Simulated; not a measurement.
# Phonons of Mo(100) film of 5 layers

Question: is the lattice of Mo(100) film of 5 layers stable, and if so, what are its coupling constant and resistivity?

Calculated with an electronic-structure code; DFT PBEsol, scalar-relativistic, plane waves, PAW.

## 1. The starting structure

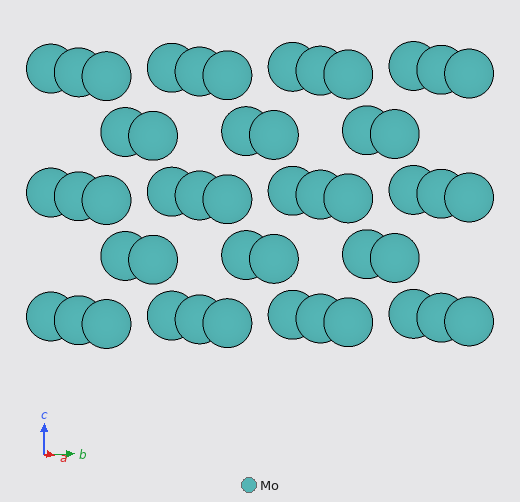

The cell as given, from the side, with the c axis up (molybdenum teal). 2×3×1 cells are drawn. Some periodic images of atoms are drawn too.

The cell holds 5 atoms: 5 Mo. Cell: a = 3.150 Å, b = 3.150 Å, c = 17.300 Å, α = 90.0°, β = 90.0°, γ = 90.0°. It derives from Mo. Vacuum lies along c.

## 2. Rough relaxation

Large forces or a large pressure at the start call for a first relaxation with loose thresholds.

input.yaml

```yaml
crystal:
  lattice:
    - [3.15, 0.0, 0.0]
    - [0.0, 3.15, 0.0]
    - [0.0, 0.0, 17.3]
  atoms:
    - { symbol: Mo, position: [0.0, 0.0, 0.31791908] }
    - { symbol: Mo, position: [0.5, 0.5, 0.40895954] }
    - { symbol: Mo, position: [0.0, 0.0, 0.5] }
    - { symbol: Mo, position: [0.5, 0.5, 0.59104046] }
    - { symbol: Mo, position: [0.0, 0.0, 0.68208092] }
  periodic: [true, true, false]
kpoints:
  mp_grid: { grid: [6, 6, 1] }
hamiltonian:
  xc: pbesol
scf:
  occupations: { method: gaussian, width: 0.1 }
output:
  forces: true
  stress: true
  eigenvalues: true
relax:
  adjacent_minimum: "off"
  f_tol: 0.05
  max_steps: 80
  cell: { stress_2d_tol: 0.02 }
```

The run is started by

```console
> dft run input.yaml --threads 4 --pin off --max-ram 16384MiB --backend cpu --events-out ev --progress --plain --runs-dir out
```

Numbers of over 12 decimals in the logs are rounded to 6 here.

What it wrote:

```text
Warning: crystal.periodic: the lattice vector that does not repeat stood 0.000° off the slab's normal, 17.300 Å along it as the deck builds it. The run solves the slab on a vector along the normal, 36.400 Å long, with every atom where it was (on the deck's vector they left 11.00 Å outside them, and the widest stretch free of ions among them is 1.57 Å). A fractional position that the run reports is one of the run's ce [...]
The last accepted step is kept in <dir> (removed where the run ends without a failure and the disk answers)
crystal.periodic: the lattice vector that does not repeat stood 0.000° off the slab's normal, 17.300 Å along it as the deck builds it. The run solves the slab on a vector along the normal, 36.400 Å long, with every atom where it was (on the deck's vector they left 11.00 Å outside them, and the widest stretch free of ions among them is 1.57 Å). A fractional position that the run reports is one of the run's cell, which [...]
Engine: dft, aarch64-unknown-linux-gnu
Pseudopotentials: kind: paw
Pseudopotential: Mo, paw, valence charge 14, recommended cutoff 420 eV (normal), Mo.paw
Functional definition: PBEsol
  exchange = pbesol_x
  correlation = pbesol_c
Crystal: 5 atoms, lattice volume = 361.179 Å³
Basis set: ecut = 420 eV, 7145 PW (Γ), exchange–correlation on 48×48×500 points (8 copies of the dense FFT grid, shifted against one another)
Bands: 42, of which v1, the nominal top of the filled ones, is band 35 counted from 1 (34 counted from 0)
Symmetry: 16 space group operations
Space group: P4/mmm (ITA 123), of the structure as read, at distance tolerance 7.1e-5 Å
k-points: 10 of 36
Non-local potential: Mo, projectors of the file, l = 0: 3, l = 1: 2, l = 2: 2, l = 3: 1
PAW form: soft (Blöchl's): semilocal exchange-correlation on the pseudo side does not see the compensation charge
PAW frozen core: Mo, regenerated for the run's functional, and the local potential with it (the file was generated under x = pbe(κ = 0.804, μ = 0.219515), c = pbe(β = 0.066725))
PAW one-centre angular grid: Mo, 590 points (default); XC on 64 Gauss nodes
Initial density: superposition of atomic densities (neutral atoms: chi_scale 0, normalization atom), corrected by the library's trained network
Initial wavefunctions: pseudopotential atomic-orbital guess
Functional: x = pbesol(κ = 0.804, μ = 0.123457), c = pbesol(β = 0.046)
SCF iter   1: F=—  HF=-24482.391073 eV  |F-HF|=—  |Δ(HF+E_count)|=         —  Δρ=6.29e-3  dr2=3.89e-1  ethr=1.77e-3  ⟨swp⟩=11.0  Hψ=2475  notcnv=0
preconditioner: auto → LDOS  [metal: Δε(μ)=0.024 eV  Ē_g=3.509 eV  σ=0.100 eV  W_gap=0.13  n_scr=52 (ndim 8)  ℏωp=10.7 eV  f_vac=0.712  D(μ)=8.81/eV (n_scr^D=52)  β→1.0]
SCF iter   2: F=—  HF=-24482.365459 eV  |F-HF|=—  |Δ(HF+E_count)|=   2.56e-2  Δρ=2.74e-3  dr2=8.12e-2  ethr=5.56e-4  ⟨swp⟩=3.3  Hψ=900  notcnv=0  defer=9
SCF iter   3: F=—  HF=-24482.361098 eV  |F-HF|=—  |Δ(HF+E_count)|=   4.36e-3  Δρ=1.22e-3  dr2=1.29e-2  ethr=1.16e-4  ⟨swp⟩=3.0  Hψ=767  notcnv=0  defer=9
SCF iter   4: F=—  HF=-24482.360476 eV  |F-HF|=—  |Δ(HF+E_count)|=   6.22e-4  Δρ=4.93e-4  dr2=2.69e-3  ethr=1.84e-5  ⟨swp⟩=3.0  Hψ=623  notcnv=0  defer=9
SCF iter   5: F=—  HF=-24482.360239 eV  |F-HF|=—  |Δ(HF+E_count)|=   2.36e-4  Δρ=1.14e-4  dr2=1.51e-4  ethr=3.84e-6  ⟨swp⟩=3.2  Hψ=711  notcnv=0  defer=9
SCF iter   6: F=—  HF=-24482.360235 eV  |F-HF|=—  |Δ(HF+E_count)|=   4.04e-6  Δρ=2.84e-5  dr2=9.90e-6  ethr=2.16e-7  ⟨swp⟩=3.0  Hψ=736  notcnv=0  defer=9
SCF iter   7: F=—  HF=-24482.360627 eV  |F-HF|=—  |Δ(HF+E_count)|=   3.92e-4  Δρ=1.28e-5  dr2=2.51e-6  ethr=1.41e-8  ⟨swp⟩=3.5  Hψ=883  notcnv=0  defer=8
SCF iter   8: F=—  HF=-24482.360628 eV  |F-HF|=—  |Δ(HF+E_count)|=   5.11e-7  Δρ=5.20e-6  dr2=1.92e-7  ethr=3.59e-9  ⟨swp⟩=3.4  Hψ=803  notcnv=0  defer=8
SCF iter   9: F=-24482.360628 eV  HF=-24482.360628 eV  |F-HF|=4.65e-8  |Δ(HF+E_count)|=   7.02e-8  Δρ=1.74e-6  dr2=2.77e-8  ethr=1.43e-10  ⟨swp⟩=17.9  Hψ=2400  notcnv=0
SCF 1 converged in 9 iterations: F = -24482.360628 eV  dr2 = 2.77e-8
  greatest PAW one-centre occupation: 0.999 electrons in one spin orbital (limit 2), on the Mo atom at site 4 (counted from 0), in its partial waves of l = 0
relax step   1: F+E_penalty+E_count = -24482.36062800 eV  Δ(F+E_penalty+E_count) = +0.000e0 eV  max|allowed force component| = 1.636e0 eV/Å  Δτ_max = 0.0000 Å  P = -16.612 N/m  Ω = 361.179 Å³  fix = [c, alpha, beta]  reactions: c +0.000 N/m  (9 SCF iters, dr2 threshold 1.00e-7 eV, accepted)
Crystal: 5 atoms, lattice volume = 336.664 Å³
Basis set: ecut = 420 eV, 6465 PW (Γ), exchange–correlation on 48×48×500 points (8 copies of the dense FFT grid, shifted against one another)
Initial density: handed on by an earlier stage of this run
Initial wavefunctions: those handed on with the density
iter 1 solved again at ethr=1.62e-3 eV; its pass at ethr=3.10e-3 eV (dr2=1.13e0 eV) is discarded
SCF iter   1: F=—  HF=-24482.756923 eV  |F-HF|=—  |Δ(HF+E_count)|=         —  Δρ=1.40e-2  dr2=1.14e0  ethr=1.62e-3  ⟨swp⟩=1.9  Hψ=3219  notcnv=0
preconditioner: auto → LDOS  [metal: Δε(μ)=0.024 eV  Ē_g=4.117 eV  σ=0.100 eV  W_gap=0.14  n_scr=44 (ndim 8)  ℏωp=11.1 eV  f_vac=0.722  D(μ)=7.65/eV (n_scr^D=22)  β→1.0]
SCF iter   2: F=—  HF=-24482.680480 eV  |F-HF|=—  |Δ(HF+E_count)|=   7.64e-2  Δρ=7.88e-3  dr2=3.86e-1  ethr=1.62e-3  ⟨swp⟩=3.6  Hψ=810  notcnv=0
SCF iter   3: F=—  HF=-24482.638928 eV  |F-HF|=—  |Δ(HF+E_count)|=   4.16e-2  Δρ=2.43e-3  dr2=4.40e-2  ethr=5.52e-4  ⟨swp⟩=2.9  Hψ=828  notcnv=0  defer=14
SCF iter   4: F=—  HF=-24482.635125 eV  |F-HF|=—  |Δ(HF+E_count)|=   3.80e-3  Δρ=4.18e-4  dr2=7.96e-4  ethr=6.28e-5  ⟨swp⟩=3.2  Hψ=695  notcnv=0  defer=14
SCF iter   5: F=—  HF=-24482.635376 eV  |F-HF|=—  |Δ(HF+E_count)|=   2.51e-4  Δρ=1.49e-4  dr2=6.75e-5  ethr=1.14e-6  ⟨swp⟩=4.5  Hψ=1022  notcnv=0  defer=14
SCF iter   6: F=—  HF=-24482.635867 eV  |F-HF|=—  |Δ(HF+E_count)|=   4.91e-4  Δρ=7.09e-5  dr2=1.82e-5  ethr=9.65e-8  ⟨swp⟩=3.6  Hψ=963  notcnv=0  defer=13
SCF iter   7: F=—  HF=-24482.635883 eV  |F-HF|=—  |Δ(HF+E_count)|=   1.57e-5  Δρ=2.26e-5  dr2=1.32e-6  ethr=2.59e-8  ⟨swp⟩=3.5  Hψ=904  notcnv=0  defer=13
SCF iter   8: F=-24482.635889 eV  HF=-24482.635888 eV  |F-HF|=5.41e-7  |Δ(HF+E_count)|=   5.32e-6  Δρ=5.81e-6  dr2=1.66e-7  ethr=7.14e-10  ⟨swp⟩=19.3  Hψ=2723  notcnv=0
SCF 2 converged in 8 iterations: F = -24482.635889 eV  dr2 = 1.66e-7
[...]
SCF iter   7: F=—  HF=-24482.843526 eV  |F-HF|=—  |Δ(HF+E_count)|=   4.09e-4  Δρ=1.42e-5  dr2=5.30e-7  ethr=2.99e-8  ⟨swp⟩=4.1  Hψ=998  notcnv=0  defer=7
iter 8 did not close the SCF: its close was put off until two iterations running show no level that it waits for move by more than its bar (scf_convergence_deferred on its scf_iter line)
SCF iter   8: F=-24482.843528 eV  HF=-24482.843528 eV  |F-HF|=1.17e-7  |Δ(HF+E_count)|=   1.91e-6  Δρ=3.93e-6  dr2=1.15e-7  ethr=7.14e-10  ⟨swp⟩=16.0  Hψ=2782  notcnv=0
iter 9 did not close the SCF: its close was put off until two iterations running show no level that it waits for move by more than its bar (scf_convergence_deferred on its scf_iter line)
SCF iter   9: F=-24482.843528 eV  HF=-24482.843528 eV  |F-HF|=3.91e-8  |Δ(HF+E_count)|=   1.61e-7  Δρ=1.13e-6  dr2=2.83e-9  ethr=1.64e-10  ⟨swp⟩=3.7  Hψ=1576  notcnv=0
SCF iter  10: F=-24482.843528 eV  HF=-24482.843528 eV  |F-HF|=5.80e-9  |Δ(HF+E_count)|=   3.46e-8  Δρ=3.84e-7  dr2=5.10e-10  ethr=4.04e-12  ⟨swp⟩=2.8  Hψ=1587  notcnv=0
SCF 3 converged in 10 iterations: F = -24482.843528 eV  dr2 = 5.10e-10
relax step   3: F+E_penalty+E_count = -24482.84352832 eV  Δ(F+E_penalty+E_count) = -2.076e-1 eV  max|allowed force component| = 4.282e-1 eV/Å  Δτ_max = 0.1742 Å  P = -1.363 N/m  Ω = 338.735 Å³  energy of the carried Pulay correction = +7.468e-4 eV  fix = [c, alpha, beta]  reactions: c +0.000 N/m  (10 SCF iters, dr2 threshold 5.00e-7 eV, accepted)
[...]
relax step   4: F+E_penalty+E_count = -24482.86721178 eV  Δ(F+E_penalty+E_count) = -2.368e-2 eV  max|allowed force component| = 3.491e-1 eV/Å  Δτ_max = 0.0943 Å  P = -1.253 N/m  Ω = 344.726 Å³  energy of the carried Pulay correction = +5.428e-4 eV  fix = [c, alpha, beta]  reactions: c +0.000 N/m  (9 SCF iters, dr2 threshold 5.00e-7 eV, accepted)
[...]
relax step   5: F+E_penalty+E_count = -24482.87631508 eV  Δ(F+E_penalty+E_count) = -9.103e-3 eV  max|allowed force component| = 1.330e-2 eV/Å  Δτ_max = 0.0231 Å  P = -0.214 N/m  Ω = 342.904 Å³  energy of the carried Pulay correction = +6.045e-4 eV  fix = [c, alpha, beta]  reactions: c +0.000 N/m  (7 SCF iters, dr2 threshold 5.00e-7 eV, accepted)
[...]
relax step   6: F+E_penalty+E_count = -24482.87629346 eV  Δ(F+E_penalty+E_count) = +2.163e-5 eV  max|allowed force component| = 1.476e-2 eV/Å  Δτ_max = 0.0016 Å  P = +0.272 N/m  Ω = 342.125 Å³  energy of the carried Pulay correction = +6.309e-4 eV  fix = [c, alpha, beta]  (6 SCF iters, dr2 threshold 4.33e-8 eV, rejected (line search))
[...]
relax step   7: F+E_penalty+E_count = -24482.87639101 eV  Δ(F+E_penalty+E_count) = -7.593e-5 eV  max|allowed force component| = 2.639e-4 eV/Å  Δτ_max = 0.0009 Å  P = -0.004 N/m  Ω = 342.570 Å³  energy of the carried Pulay correction = +6.158e-4 eV  fix = [c, alpha, beta]  reactions: c +0.000 N/m  (9 SCF iters, accepted)
Initial wavefunctions: pseudopotential atomic-orbital guess (no wavefunctions were taken with the density)
iter 1 solved again at ethr=1.52e-7 eV; its pass at ethr=3.10e-3 eV (dr2=1.07e-4 eV) is discarded
SCF iter   1: F=—  HF=-24482.875312 eV  |F-HF|=—  |Δ(HF+E_count)|=         —  Δρ=4.41e-5  dr2=8.62e-7  ethr=1.52e-7  ⟨swp⟩=7.5  Hψ=4818  notcnv=0
preconditioner: auto → LDOS  [metal: Δε(μ)=0.064 eV  Ē_g=3.855 eV  σ=0.100 eV  W_gap=0.33  n_scr=44 (ndim 8)  ℏωp=11.0 eV  f_vac=0.718  D(μ)=7.01/eV (n_scr^D=22)  β→1.0]
SCF iter   2: F=—  HF=-24482.875687 eV  |F-HF|=—  |Δ(HF+E_count)|=   3.75e-4  Δρ=5.52e-6  dr2=5.82e-8  ethr=1.23e-9  ⟨swp⟩=4.2  Hψ=1176  notcnv=0
SCF iter   3: F=—  HF=-24482.875687 eV  |F-HF|=—  |Δ(HF+E_count)|=   2.21e-8  Δρ=2.10e-6  dr2=1.78e-8  ethr=8.31e-11  ⟨swp⟩=3.6  Hψ=996  notcnv=0
SCF iter   4: F=—  HF=-24482.875687 eV  |F-HF|=—  |Δ(HF+E_count)|=   1.23e-8  Δρ=4.64e-7  dr2=1.13e-9  ethr=2.55e-11  ⟨swp⟩=4.2  Hψ=1074  notcnv=0
SCF iter   5: F=—  HF=-24482.875687 eV  |F-HF|=—  |Δ(HF+E_count)|=   2.31e-9  Δρ=1.07e-7  dr2=5.73e-11  ethr=1.61e-12  ⟨swp⟩=3.1  Hψ=901  notcnv=0
SCF iter   6: F=—  HF=-24482.875687 eV  |F-HF|=—  |Δ(HF+E_count)|=  6.15e-10  Δρ=3.11e-8  dr2=4.47e-12  ethr=1.00e-12  ⟨swp⟩=2.1  Hψ=566  notcnv=0
SCF iter   7: F=-24482.875687 eV  HF=-24482.875687 eV  |F-HF|=1.46e-10  |Δ(HF+E_count)|=  1.93e-10  Δρ=1.58e-8  dr2=1.46e-12  ethr=1.00e-12  ⟨swp⟩=15.6  Hψ=3062  notcnv=0
SCF 8 converged in 7 iterations: F = -24482.875687 eV  dr2 = 1.46e-12
relax step   8: F+E_penalty+E_count = -24482.87568707 eV  Δ(F+E_penalty+E_count) = +7.039e-4 eV  max|allowed force component| = 4.706e-4 eV/Å  Δτ_max = 0.0000 Å  P = +0.001 N/m  Ω = 342.570 Å³  fix = [c, alpha, beta]  reactions: c +0.000 N/m  stress off target by 8.43e-4 N/m on what of the cell is left free  SCF on the basis re-selected at this cell (its energy is not comparable with the rows above)  (7 SCF iters)
basis re-selected at this cell: Δ(F+E_penalty+E_count) = +7.039e-4 eV, ΔP = +0.005 N/m vs the last step (what re-selecting the basis moved, of the pressure what is left beyond the Pulay correction that the steps carried, after the strain that the cell walked since its last selection, with what the two solves' SCF thresholds leave and, on support functions, any second-order correction that the steps lacked; it is no m [...]
SCF converged after 7 iterations
Free energy (F): -24482.875687 eV
Harris-Foulkes:  -24482.875687 eV  (|F-HF|=1.46e-10)
Internal energy: -24482.840640 eV  (E = F + TS)
E sigma→0 (E₀):  -24482.858164 eV
Entropy (-TS):   -0.035047 eV (-7.009 meV/atom)
Fermi energy:    -4.127678 eV
--- Per-component energies (eV) ---
  E_band       = -2026.943080
  E_kinetic    = 2208.946574
  E_local      = -311977.973193  (includes V_loc(G=0)·N_el)
  E_nonlocal   = 729.345904
  E_hartree    = 154440.512189
  E_xc         = -909.793553
  E_vxc        = -1139.401758  (∫ρ·V_xc dr)
  E_paw        = -15721.284628  (= ΣΔE_a)
  E_vpaw       = -728.885527  (= ΣTr[D̂ρ^β])
  E_aug_tail   = 0.000195  (compensation charges beyond the density's cutoff)
  E_ewald      = 146746.359375
  E_core_change = 1.046497  (= ΣΔE_core)
  E_smearing   = -0.035047  (= −TS)
  E_closure    = 0.000000  (closes the sum)
  Σ components = -24482.875687   (vs F -24482.875687, Δ=0.00e0)
--- Forces (eV/Å), atoms counted from 1 ---
  atom   1  Mo     0.00000000     0.00000000    -0.00047061
  atom   2  Mo     0.00000000     0.00000000    -0.00002681
  atom   3  Mo    -0.00000000    -0.00000000     0.00000000
  atom   4  Mo     0.00000000     0.00000000     0.00002681
  atom   5  Mo     0.00000000     0.00000000     0.00047061
  max |Σ_I F_I| component: 1.26e-29 eV/Å
--- 2D stress c σ (N/m, compression-positive) ---
        0.000843       0.000000       0.000000
        0.000000       0.000843       0.000000
        0.000000       0.000000       0.000000
  P = ½ c Tr σ = 0.0008 N/m
--- Band table (eV; the first three rows and the last of 10) ---
  k-point 0: bands = [... 31 lower, -5.0102, -5.0102, -4.4689, -4.4374, -4.2521, -4.2374, -4.1919, -4.1919, ... 3 higher]
  k-point 1: bands = [... 31 lower, -5.2084, -5.0009, -4.9620, -4.9162, -3.9230, -3.8008, -3.5334, -3.5243, ... 3 higher]
  k-point 2: bands = [... 31 lower, -5.5451, -5.2837, -4.7254, -4.5820, -3.9710, -3.8222, -3.4792, -3.3154, ... 3 higher]
  k-point 9: bands = [... 31 lower, -4.7423, -4.7423, -2.4750, -2.4094, -2.1271, -2.1271, -1.8881, -1.8256, ... 3 higher]
--- Relaxed structure (7 steps of the walk, 6 accepted, 1 SCFs on fresh bases) ---
  F+E_penalty+E_count = -24482.87568707 eV   max|allowed force component| = 4.706e-4 eV/Å   (the final SCF, on the basis selected at the relaxed cell)
  cell:  # Å, volume = 342.5703 Å³
    - [3.067780, 0, 0.0]
    - [0, 3.067780, 0.0]
    - [0.0, 0.0, 36.399999664]
  atoms:
    - { symbol: Mo, position: [0, 0, 0.153892] }
    - { symbol: Mo, position: [0.5, 0.5, 0.193317] }
    - { symbol: Mo, position: [0, 0, 0.237637] }
    - { symbol: Mo, position: [0.5, 0.5, 0.281957] }
    - { symbol: Mo, position: [0, 0, 0.321383] }
```

Run time: 28 s. Hardware: 4 threads of Arm Neoverse V1, shared host; peak memory 0.74 GiB; 1.8 min of CPU time.

Step by step:

| step | energy less that of the first step (eV) | largest force component (eV/Å) | volume (Å³) |
| --- | --- | --- | --- |
| 1 | 0.0000 | 1.6361 | 361.18 |
| 2 | -0.2753 | 1.6843 | 336.66 |
| 3 | -0.4829 | 0.4282 | 338.73 |
| 4 | -0.5066 | 0.3491 | 344.73 |
| 5 | -0.5157 | 0.0133 | 342.90 |
| 6 | -0.5157 | 0.0148 | 342.13 |
| 7 | -0.5158 | 0.0003 | 342.57 |
| 8* | -0.5151 | 0.0005 | 342.57 |

Relaxation steps marked * repeat the geometry before them on a plane-wave basis chosen anew for their cell, so energy and pressure can jump there. Relaxation step 6 was tried and not accepted.

The run keeps the 16 symmetry operations that it works with, so distortions that break them were not tested.

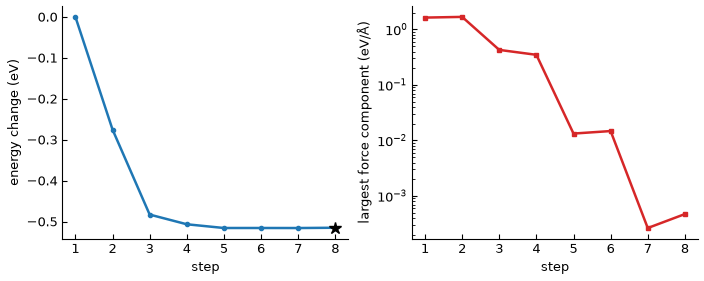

Energy and largest force along the relaxation. Stars mark steps on a basis chosen anew.

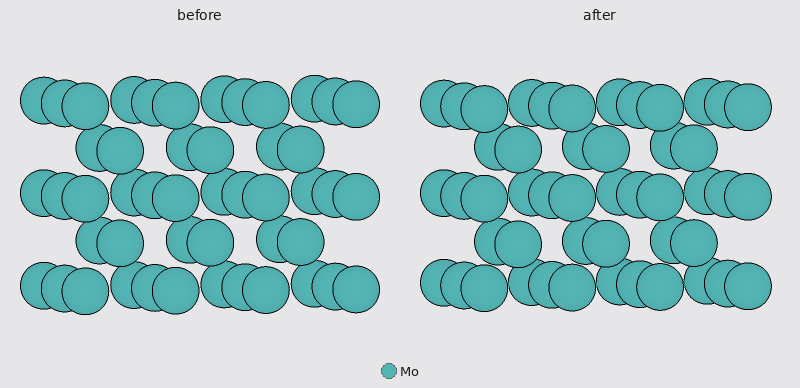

The structure before and after the relaxation, drawn at the same scale.

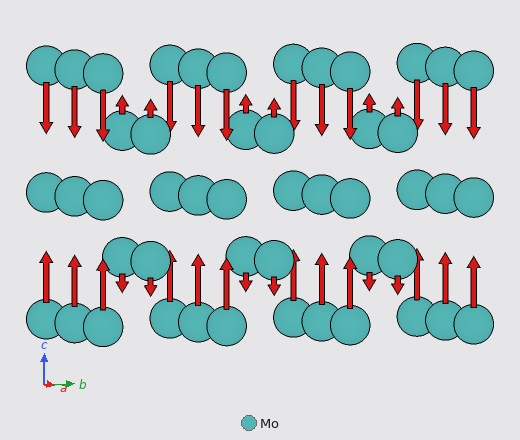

Displacements in the relaxation, exaggerated, measured against the changing cell; the longest in the cell stands for 0.10 Å. 2×3×1 cells are drawn. Some periodic images of atoms are drawn too.

| cell as run | before | after | change |
| --- | --- | --- | --- |
| a (Å) | 3.150 | 3.068 | -2.6 % |
| b (Å) | 3.150 | 3.068 | -2.6 % |

The atoms that moved most (Å, along periodic axes as changes of fractional coordinates times the final cell, across vacuum about the mean position):

| atom | dx | dy | dz | length |
| --- | --- | --- | --- | --- |
| Mo1 | 0.000 | 0.000 | 0.102 | 0.102 |
| Mo5 | 0.000 | 0.000 | -0.102 | 0.102 |
| Mo4 | 0.000 | 0.000 | 0.038 | 0.038 |
| Mo2 | 0.000 | 0.000 | -0.038 | 0.038 |

Final coordinates:

```cif
data_structure
_symmetry_space_group_name_H-M 'P 1'
_symmetry_Int_Tables_number 1
_cell_length_a 3.0678
_cell_length_b 3.0678
_cell_length_c 36.4000
_cell_angle_alpha 90.000
_cell_angle_beta 90.000
_cell_angle_gamma 90.000
_cell_volume 342.57
loop_
_atom_site_label
_atom_site_type_symbol
_atom_site_fract_x
_atom_site_fract_y
_atom_site_fract_z
_atom_site_occupancy
Mo1 Mo 0.00000 0.00000 0.15389 1
Mo2 Mo 0.50000 0.50000 0.19332 1
Mo3 Mo 0.00000 0.00000 0.23764 1
Mo4 Mo 0.50000 0.50000 0.28196 1
Mo5 Mo 0.00000 0.00000 0.32138 1
```

Numbers from this step:

| Quantity | Value |
| --- | --- |
| metallic on mesh | yes |
| gap on the k-mesh | 0 eV |

The relaxation ends with a largest force component of 4.7e-4 eV/Å.

[end of part 1 of 3]

[Logs are printed without paths, hosts, clocks, repeated set-up lines and the standing remarks that a program may print on its own settings, such as how far it seeks lower states.]

[Hosts, paths, dates, database ids (printed as entryN), source tags and the programs' standing remarks are cut or masked in the printed files.]
